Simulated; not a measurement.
C$_{2}$H$_{4}$B: geometry relaxation

The run: geometry relaxation of C$_{2}$H$_{4}$B, multiplicity 2. Method and program: B3LYP/def2-SVP, UKS.

Figures and captions count atoms from 1; the log counts them from 0 in places.

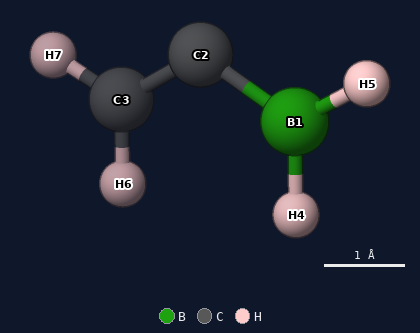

Fig. 1: The input geometry (ball-and-stick view, seen at a tilt; atoms are numbered from 1 in the order of the input). Bond lengths as drawn: B–C 1.53 Å, B–H 1.20 Å, C–C 1.34 Å and C–H 1.09 Å.

**Input file**
```yaml
crystal:
  periodic: [false, false, false]
  atoms:
    - {symbol: B, position_ang: [-0.619200, 0.876300, -0.693900]}
    - {symbol: C, position_ang: [0.322000, 0.273500, 0.357500]}
    - {symbol: C, position_ang: [0.459500, -1.054300, 0.465500]}
    - {symbol: H, position_ang: [-1.226400, 0.135900, -1.414800]}
    - {symbol: H, position_ang: [-0.762800, 2.058300, -0.813400]}
    - {symbol: H, position_ang: [-0.092700, -1.722500, -0.189400]}
    - {symbol: H, position_ang: [1.114300, -1.523800, 1.195500]}
basis:
  gaussian: {orbitals: def2-SVP}
magnetization: {spin_polarized: true, initial_magnetization: 1}
hamiltonian: {xc: {name: B3LYP}}
relax: {}
```

Launched with:
```bash
dft run job.yaml --threads 1 --pin off --max-ram 3480MiB --events-out events.jsonl --progress --plain --runs-dir runs
```

**Log**
```
The last accepted step is kept in runs//last_step.txt (removed where the run ends without a failure and the disk answers)
Functional definition: B3LYP
  name "B3LYP"
  parameter a0 = 0.2
  parameter ax = 0.72
  parameter ac = 0.81
  exchange = (1 - a0 - ax)*slater_x + ax*b88_x + a0*exact_x
  correlation = (1 - ac)*vwn_rpa_c + ac*lyp_c
717 factors; integrals over basis functions are off by at most 3.4e-4 eV
mean field evaluation 1: about -2806.7881 eV, gradient 2.3e1 eV
mean field evaluation 2: about -2806.5160 eV, gradient 2.5e1 eV
mean field evaluation 4: about -2810.0490 eV, gradient 2.2e0 eV
mean field evaluation 8: about -2810.0977 eV, gradient 7.4e-2 eV
mean field evaluation 16: about -2810.0981 eV, gradient 3.3e-5 eV
mean field -2810.09809321 eV, -103.2692001725 hartree, gradient 3.3e-5 eV, S^2 0.759250; 0 other end points of the search recorded, 0 dependent functions left out
the calculation of the forces begins
reference -2810.09830265 eV, -103.2692078694 hartree; 11, 10 occupied and 51, 52 virtual orbitals, 717 factors
relax step   1: F+E_penalty+E_count = -2810.09809321 eV  Δ(F+E_penalty+E_count) = +0.000e0 eV  max|allowed force component| = 1.126e0 eV/Å  Δτ_max = 0.0000 Å  (29 SCF iters, accepted)
these checks for a lower state are left out or cut short: starts, cluster_reference, orbital_swaps, neighbouring_geometries, increment
717 factors; integrals over basis functions are off by at most 3.5e-4 eV
mean field -2810.23181890 eV, -103.2741145009 hartree, gradient 1.6e-5 eV, S^2 0.759576; 0 other end points of the search recorded, 0 dependent functions left out
[... from here on the field's lines of each further geometry are left out, up to the last ...]
relax step   2: F+E_penalty+E_count = -2810.23181890 eV  Δ(F+E_penalty+E_count) = -1.337e-1 eV  max|allowed force component| = 7.125e-1 eV/Å  Δτ_max = 0.1150 Å  (32 SCF iters, accepted)
relax step   3: F+E_penalty+E_count = -2810.27940495 eV  Δ(F+E_penalty+E_count) = -4.759e-2 eV  max|allowed force component| = 2.745e-1 eV/Å  Δτ_max = 0.1109 Å  (32 SCF iters, accepted)
relax step   4: F+E_penalty+E_count = -2810.29344411 eV  Δ(F+E_penalty+E_count) = -1.404e-2 eV  max|allowed force component| = 1.184e-1 eV/Å  Δτ_max = 0.0981 Å  (33 SCF iters, accepted)
relax step   5: F+E_penalty+E_count = -2810.30741034 eV  Δ(F+E_penalty+E_count) = -1.397e-2 eV  max|allowed force component| = 1.611e-1 eV/Å  Δτ_max = 0.0898 Å  (36 SCF iters, accepted)
relax step   6: F+E_penalty+E_count = -2810.33934759 eV  Δ(F+E_penalty+E_count) = -3.194e-2 eV  max|allowed force component| = 7.861e-1 eV/Å  Δτ_max = 0.1958 Å  (39 SCF iters, accepted)
relax step   7: F+E_penalty+E_count = -2810.45342743 eV  Δ(F+E_penalty+E_count) = -1.141e-1 eV  max|allowed force component| = 8.975e-1 eV/Å  Δτ_max = 0.1961 Å  (37 SCF iters, accepted)
relax step   8: F+E_penalty+E_count = -2810.65100472 eV  Δ(F+E_penalty+E_count) = -1.976e-1 eV  max|allowed force component| = 9.051e-1 eV/Å  Δτ_max = 0.2000 Å  (34 SCF iters, accepted)
relax step   9: F+E_penalty+E_count = -2810.78410059 eV  Δ(F+E_penalty+E_count) = -1.331e-1 eV  max|allowed force component| = 4.516e-1 eV/Å  Δτ_max = 0.2000 Å  (34 SCF iters, accepted)
relax step  10: F+E_penalty+E_count = -2810.80496004 eV  Δ(F+E_penalty+E_count) = -2.086e-2 eV  max|allowed force component| = 7.152e-2 eV/Å  Δτ_max = 0.0802 Å  (35 SCF iters, accepted)
relax step  11: F+E_penalty+E_count = -2810.80525968 eV  Δ(F+E_penalty+E_count) = -2.996e-4 eV  max|allowed force component| = 1.200e-1 eV/Å  Δτ_max = 0.0591 Å  (35 SCF iters, accepted)
relax step  12: F+E_penalty+E_count = -2810.80580607 eV  Δ(F+E_penalty+E_count) = -5.464e-4 eV  max|allowed force component| = 3.552e-2 eV/Å  Δτ_max = 0.0275 Å  (35 SCF iters, accepted)
relax step  13: F+E_penalty+E_count = -2810.80217978 eV  Δ(F+E_penalty+E_count) = +3.626e-3 eV  max|allowed force component| = 1.657e-1 eV/Å  Δτ_max = 0.0308 Å  (34 SCF iters, rejected (line search))
relax step  14: F+E_penalty+E_count = -2810.80586547 eV  Δ(F+E_penalty+E_count) = -5.940e-5 eV  max|allowed force component| = 3.024e-2 eV/Å  Δτ_max = 0.0070 Å  (30 SCF iters, accepted)
relax step  15: F+E_penalty+E_count = -2810.80583723 eV  Δ(F+E_penalty+E_count) = +2.824e-5 eV  max|allowed force component| = 6.457e-2 eV/Å  Δτ_max = 0.0065 Å  (30 SCF iters, rejected (line search))
the calculation of the forces begins
reference -2810.80612277 eV, -103.2952197788 hartree; 11, 10 occupied and 51, 52 virtual orbitals, 717 factors
relax step  16: F+E_penalty+E_count = -2810.80589626 eV  Δ(F+E_penalty+E_count) = -3.079e-5 eV  max|allowed force component| = 1.054e-3 eV/Å  Δτ_max = 0.0019 Å  (24 SCF iters, accepted)
717 factors; integrals over basis functions are off by at most 4.1e-4 eV
mean field evaluation 128: about -2810.7775 eV, gradient 9.2e-1 eV
```

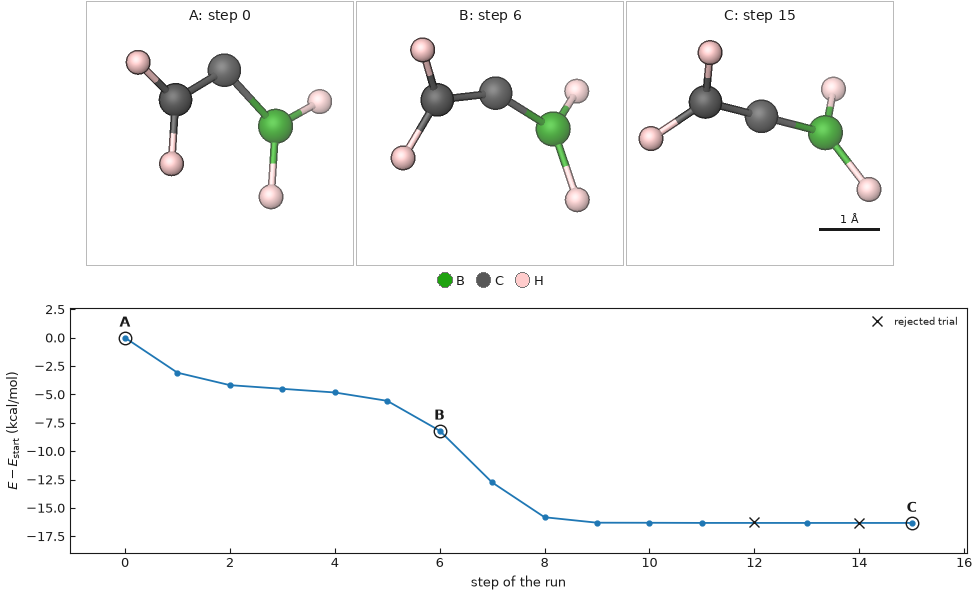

Fig. 2: Frames of the relaxation (ball-and-stick view, seen at a tilt) above the curves, on which the letters mark them (the first geometry is step 0 here and step 1 in the log).

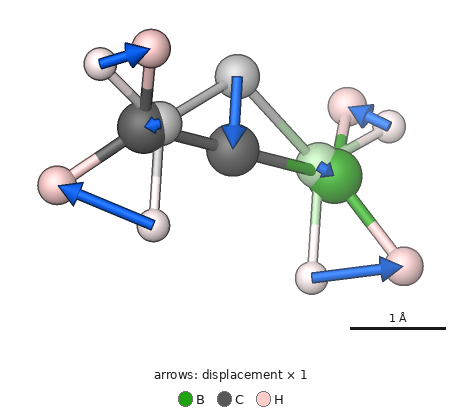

Fig. 3: Start (faint) and end (solid) with the displacements as blue arrows, at true length (ball-and-stick view, seen at a tilt). The two geometries are laid on each other by the best rigid fit. Over 15 geometry steps the energy falls by 16.3 kcal/mol. The largest force component goes from 1.1 to 0.0011 eV/Å. The line search rejected the trial steps at points 12, 14 (counted from 0) and went back. H6 moves most after the best rigid fit: 1.10 Å. By element the largest moves are H 1.10 Å, C 0.78 Å, B 0.20 Å. Distances before and after: B1–C2 1.534 → 1.490 Å, C2–C3 1.339 → 1.305 Å, C3–H6 1.086 → 1.100 Å, B1–H4 1.199 → 1.207 Å. Among the angles that change: B1–C2–C3 120.5° → 180.0°, C2–B1–H5 122.0° → 119.9°. (Atoms are counted from 1 in the order of the input.)

```
mean field -2810.80589626 eV, -103.2952114549 hartree, gradient 6.3e-5 eV, S^2 0.754376; 1 other end points of the search recorded, 0 dependent functions left out
the calculation of the forces begins
reference -2810.80612277 eV, -103.2952197788 hartree; 11, 10 occupied and 51, 52 virtual orbitals, 717 factors
Total energy: -2810.80612277 eV, -103.2952197788 hartree
Atom 0 at    -0.672443     0.943264    -0.860800 Å, force     0.000751     0.000304    -0.000214 eV/Å
Atom 1 at    -0.081311    -0.202116    -0.113583 Å, force    -0.000877    -0.000111     0.000011 eV/Å
Atom 2 at     0.436339    -1.205151     0.540963 Å, force    -0.001037    -0.000277    -0.000030 eV/Å
Atom 3 at    -0.910389     0.834434    -2.039172 Å, force    -0.000227    -0.000183     0.000330 eV/Å
Atom 4 at    -0.911704     1.977326    -0.285917 Å, force    -0.000215    -0.000127    -0.000114 eV/Å
Atom 5 at    -0.155217    -2.094255     0.805941 Å, force     0.000551     0.000882    -0.000493 eV/Å
Atom 6 at     1.489424    -1.210102     0.859568 Å, force     0.001054    -0.000487     0.000510 eV/Å
Dipole moment:     0.126083    -0.244342     0.159456 e Å
```

**Trajectory as extended XYZ (Å, eV, eV/Å), 16 frames, from step=1 to step=16**
```
7
Properties=species:S:1:pos:R:3:forces:R:3 step=1 energy=-2810.09809
B    -0.6192    0.8763   -0.6939    0.4115   0.8898   0.5015
C     0.3220    0.2735    0.3575   -0.8157  -1.1261  -0.9718
C     0.4595   -1.0543    0.4655    0.6127   0.8464   0.7300
H    -1.2264    0.1359   -1.4148   -0.0921  -0.2652  -0.1148
H    -0.7628    2.0583   -0.8134   -0.1076   0.2383  -0.1134
H    -0.0927   -1.7225   -0.1894   -0.2603  -0.2929  -0.3078
H     1.1143   -1.5238    1.1955    0.2514  -0.2902   0.2764
7
Properties=species:S:1:pos:R:3:forces:R:3 step=2 energy=-2810.23182
B    -0.6357    0.9288   -0.7110    0.3211   0.1095   0.3730
C     0.2758    0.2181    0.3027   -0.4071  -0.6459  -0.4894
C     0.4759   -1.0942    0.4826    0.1874   0.7125   0.2413
H    -1.2576    0.2022   -1.4478   -0.0955  -0.0527  -0.1119
H    -0.7634    2.1224   -0.8115    0.0329   0.0116   0.0371
H    -0.0534   -1.8224   -0.1482   -0.0515  -0.1132  -0.0632
H     1.1530   -1.5115    1.2403    0.0126  -0.0219   0.0131
7
Properties=species:S:1:pos:R:3:forces:R:3 step=3 energy=-2810.27941
B    -0.6540    0.9455   -0.7302    0.0967  -0.1302   0.0915
C     0.2265    0.1656    0.2447   -0.1006  -0.2745  -0.1157
C     0.4867   -1.1174    0.4951   -0.0373   0.2347  -0.0464
H    -1.3123    0.2773   -1.5083    0.0100   0.1208   0.0199
H    -0.7264    2.1514   -0.7689    0.0214  -0.0825   0.0264
H    -0.0095   -1.9116   -0.1014    0.0983   0.0732   0.1197
H     1.1837   -1.4674    1.2759   -0.0885   0.0585  -0.0955
7
Properties=species:S:1:pos:R:3:forces:R:3 step=4 energy=-2810.29344
B    -0.6582    0.9427   -0.7495   -0.1184  -0.0373   0.0394
C     0.1994    0.1286    0.2058    0.0118  -0.0549  -0.0909
C     0.4973   -1.1309    0.4962   -0.1005  -0.0304   0.0199
H    -1.3583    0.3508   -1.5544    0.0943   0.0498   0.0489
H    -0.7037    2.1500   -0.7304    0.0503  -0.0349  -0.0037
H     0.0251   -1.9680   -0.0581    0.0866   0.0644   0.0548
H     1.1931   -1.4298    1.2975   -0.0240   0.0433  -0.0684
7
Properties=species:S:1:pos:R:3:forces:R:3 step=5 energy=-2810.30741
B    -0.6580    0.9431   -0.7551   -0.0417  -0.0378   0.1158
C     0.2015    0.1201    0.1893   -0.0031  -0.0927  -0.1611
C     0.4896   -1.1360    0.5026   -0.0565   0.1102   0.0183
H    -1.3002    0.3646   -1.6107    0.1076   0.0261  -0.0478
H    -0.7436    2.1445   -0.6840   -0.0162   0.0028   0.0352
H    -0.0355   -1.9757    0.0078    0.0028   0.0000   0.1067
H     1.2409   -1.4173    1.2571    0.0071  -0.0087  -0.0671
7
Properties=species:S:1:pos:R:3:forces:R:3 step=6 energy=-2810.33935
B    -0.7239    0.9371   -0.7265    0.6543   0.0815  -0.7861
C     0.1714    0.0800    0.1412   -0.5552  -0.3526  -0.2888
C     0.4853   -1.1497    0.5134    0.1168  -0.2084   0.1929
H    -1.2096    0.4483   -1.7628    0.1849   0.1727   0.6005
H    -0.7641    2.1409   -0.6064   -0.3843  -0.1061   0.2646
H    -0.1035   -2.0354    0.1641    0.1331   0.3987   0.3111
H     1.3392   -1.3777    1.1840   -0.1495   0.0143  -0.2943
7
Properties=species:S:1:pos:R:3:forces:R:3 step=7 energy=-2810.45343
B    -0.6535    0.9558   -0.7946   -0.2942   0.4182  -0.1500
C     0.1643    0.0394    0.0801   -0.6501  -0.7094  -0.6190
C     0.4611   -1.1626    0.5454    0.5904  -0.2867   0.0816
H    -1.1299    0.5039   -1.8761    0.5871   0.4075   0.8552
H    -0.8845    2.1351   -0.4746    0.0835  -0.7631  -0.2060
H    -0.1920   -2.0690    0.3359    0.4792   0.8975   0.4003
H     1.4292   -1.3593    1.0908   -0.7959   0.0359  -0.3621
7
Properties=species:S:1:pos:R:3:forces:R:3 step=8 energy=-2810.65101
B    -0.6811    0.9621   -0.8149    0.0243   0.3756  -0.3048
C     0.0778   -0.0536   -0.0222   -0.4769  -0.3544  -0.2594
C     0.4713   -1.1755    0.5357   -0.0065  -0.6689   0.1933
H    -1.0626    0.6371   -1.9598    0.3017   0.2614   0.7300
H    -0.8949    2.1103   -0.3990    0.0402  -0.7165  -0.1744
H    -0.1664   -2.1132    0.5293    0.3513   0.9051   0.0422
H     1.4507   -1.3238    1.0379   -0.2342   0.1977  -0.2268
7
Properties=species:S:1:pos:R:3:forces:R:3 step=9 energy=-2810.78410
B    -0.6698    0.9468   -0.8346   -0.1605   0.3512  -0.4408
C    -0.0175   -0.1475   -0.0878   -0.0061  -0.1428   0.1809
C     0.4536   -1.1831    0.5467   -0.0988  -0.4516   0.0190
H    -0.9252    0.7504   -2.0118    0.0146   0.1266   0.2409
H    -0.9420    2.0098   -0.3139    0.0534  -0.1817  -0.0585
H    -0.2012   -2.0656    0.7204    0.2661   0.2601   0.0327
H     1.4968   -1.2675    0.8881   -0.0686   0.0383   0.0259
7
Properties=species:S:1:pos:R:3:forces:R:3 step=10 energy=-2810.80496
B    -0.6717    0.9424   -0.8606    0.0118  -0.0173   0.0357
C    -0.0705   -0.1956   -0.1128    0.0175  -0.0448   0.0195
C     0.4410   -1.2029    0.5430   -0.0354   0.0715  -0.0661
H    -0.9364    0.8268   -2.0303    0.0076  -0.0245  -0.0579
H    -0.8990    1.9821   -0.2956   -0.0055   0.0407   0.0394
H    -0.1539   -2.0967    0.7773   -0.0250  -0.0415   0.0286
H     1.4853   -1.2127    0.8861    0.0290   0.0160   0.0009
7
Properties=species:S:1:pos:R:3:forces:R:3 step=11 energy=-2810.80526
B    -0.6715    0.9423   -0.8603   -0.0475   0.0937  -0.0637
C    -0.0795   -0.2007   -0.1138    0.0605  -0.1200   0.0777
C     0.4367   -1.2045    0.5408   -0.0150   0.0221  -0.0119
H    -0.8849    0.8436   -2.0441   -0.0043  -0.0081  -0.0003
H    -0.9383    1.9673   -0.2818    0.0082   0.0033   0.0060
H    -0.1648   -2.0786    0.8324    0.0035   0.0006  -0.0099
H     1.4971   -1.2260    0.8338   -0.0054   0.0085   0.0021
7
Properties=species:S:1:pos:R:3:forces:R:3 step=12 energy=-2810.80581
B    -0.6730    0.9428   -0.8607    0.0092   0.0126   0.0024
C    -0.0791   -0.2017   -0.1147   -0.0164   0.0190  -0.0136
C     0.4370   -1.2052    0.5389    0.0228  -0.0128   0.0355
H    -0.9060    0.8344   -2.0395   -0.0088   0.0040  -0.0114
H    -0.9159    1.9749   -0.2838   -0.0027  -0.0014  -0.0048
H    -0.1586   -2.0893    0.8099   -0.0014  -0.0168  -0.0023
H     1.4904   -1.2125    0.8568   -0.0027  -0.0046  -0.0057
7
Properties=species:S:1:pos:R:3:forces:R:3 step=13 energy=-2810.80218 accepted=F
B    -0.6695    0.9456   -0.8650   -0.0063  -0.0762   0.1074
C    -0.0868   -0.2022   -0.1089   -0.0564   0.1112  -0.0320
C     0.4290   -1.1970    0.5595    0.0510  -0.1657  -0.1583
H    -0.9198    0.8315   -2.0404    0.0233   0.0046   0.0049
H    -0.9015    1.9814   -0.2877    0.0093  -0.0102  -0.0314
H    -0.1449   -2.1094    0.7910   -0.0019   0.1036   0.0473
H     1.4882   -1.2066    0.8585   -0.0189   0.0327   0.0621
7
Properties=species:S:1:pos:R:3:forces:R:3 step=14 energy=-2810.80586
B    -0.6723    0.9427   -0.8607   -0.0013   0.0059  -0.0073
C    -0.0799   -0.2029   -0.1142   -0.0152   0.0302  -0.0143
C     0.4370   -1.2055    0.5410    0.0076  -0.0075   0.0079
H    -0.9122    0.8351   -2.0392    0.0042  -0.0041   0.0109
H    -0.9114    1.9775   -0.2862    0.0036  -0.0122   0.0000
H    -0.1562   -2.0936    0.8049    0.0049  -0.0066   0.0034
H     1.4897   -1.2098    0.8614   -0.0038  -0.0058  -0.0007
7
Properties=species:S:1:pos:R:3:forces:R:3 step=15 energy=-2810.80584 accepted=F
B    -0.6725    0.9440   -0.8611   -0.0033   0.0060   0.0051
C    -0.0818   -0.2004   -0.1124    0.0276  -0.0646   0.0271
C     0.4361   -1.2051    0.5410   -0.0133   0.0369  -0.0195
H    -0.9067    0.8346   -2.0401   -0.0021   0.0022  -0.0019
H    -0.9152    1.9765   -0.2853   -0.0012   0.0070  -0.0042
H    -0.1556   -2.0933    0.8093   -0.0035   0.0071  -0.0055
H     1.4905   -1.2128    0.8556   -0.0043   0.0053  -0.0011
7
Properties=species:S:1:pos:R:3:forces:R:3 step=16 energy=-2810.80590
B    -0.6724    0.9433   -0.8608    0.0008   0.0003  -0.0002
C    -0.0813   -0.2021   -0.1136   -0.0009  -0.0001   0.0000
C     0.4363   -1.2052    0.5410   -0.0010  -0.0003   0.0000
H    -0.9104    0.8344   -2.0392   -0.0002  -0.0002   0.0003
H    -0.9117    1.9773   -0.2859   -0.0002  -0.0001  -0.0001
H    -0.1552   -2.0943    0.8059    0.0006   0.0009  -0.0005
H     1.4894   -1.2101    0.8596    0.0011  -0.0005   0.0005
```

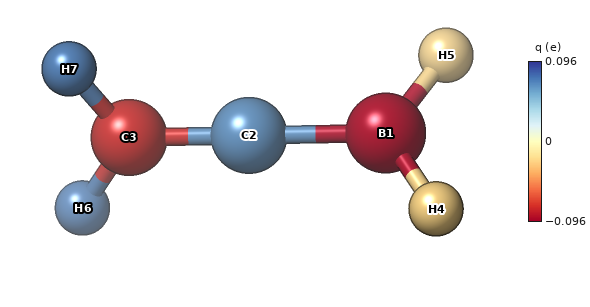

Fig. 4: Mulliken charges, as the colour of each atom (ball-and-stick view, seen at a tilt; atoms are numbered from 1 in the order of the input). By element: B −0.09, C −0.08 to +0.07 and H −0.02 to +0.07 e.

**Key numbers**

| quantity | value |
| --- | --- |
| outcome | converged |
| total energy | −103.295220 hartree |
| basis functions | 62 |
| largest force | 0.001 eV/Å |
| ⟨S²⟩ | 0.754 |
| SCF solution under orbital rotations | stable |
| dipole moment | 1.53 D |
| hardware | 1 thread of Arm Neoverse V2, 24 GiB of memory available, shared host |
| wall time | 31 s |
| peak memory | 0.13 GiB |
